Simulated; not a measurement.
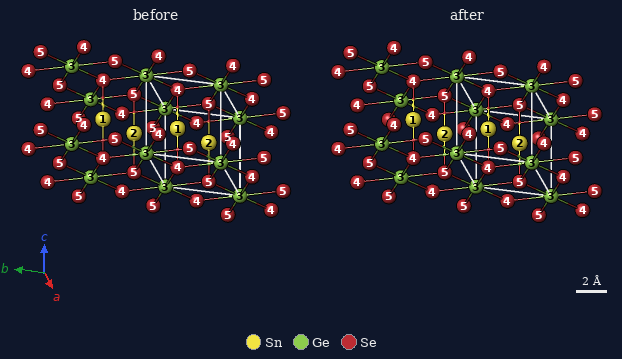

The structure of a crystal of Sn₂GeSe₂ (a generated structure, set up in P6/mmm) before (left) and after (right) a relaxation, at one scale.

A ball-and-stick model of the cell of the calculation, repeated 1 × 2 × 1 with one cell outlined, seen from a free direction.

The calculation used DFT PBE, scalar-relativistic, plane waves, PAW. (plane-wave cutoff 420 eV; k-point mesh 12 × 12 × 6; occupations gaussian; smearing width 0.1 eV; no spin polarisation; cell and atoms relaxed; force threshold 0.01 eV/Å; at most 80 steps)

Describe what moved and what it gained.

Over 2 accepted moves (3 points after the start) the energy falls by 1.8 meV per atom. All forces vanish by symmetry, so only the cell relaxes. The pressure goes from −0.05 to −0.01 GPa. At 1 point the geometry stayed and the basis and grid were re-selected for the new cell (energy shift of less than 0.05 meV per atom at most each time). No atom moves by more than 0.005 Å relative to the cell. The drawn cell changes as follows: a = b 5.197 → 5.229 Å (+0.6 %), c 5.826 → 5.746 Å (−1.4 %); the volume changes by −0.1 %. Near-neighbour distances that change, for instance: Sn1–Se4 2.913 → 2.873 Å, Ge3–Se4 3.000 → 3.019 Å. The space group stays P6/mmm (No. 191). Cost: 37 s on 1 thread of AMD EPYC 9R45 96-Core Processor (Zen 5), on a shared host, peak memory 0.7 GiB.
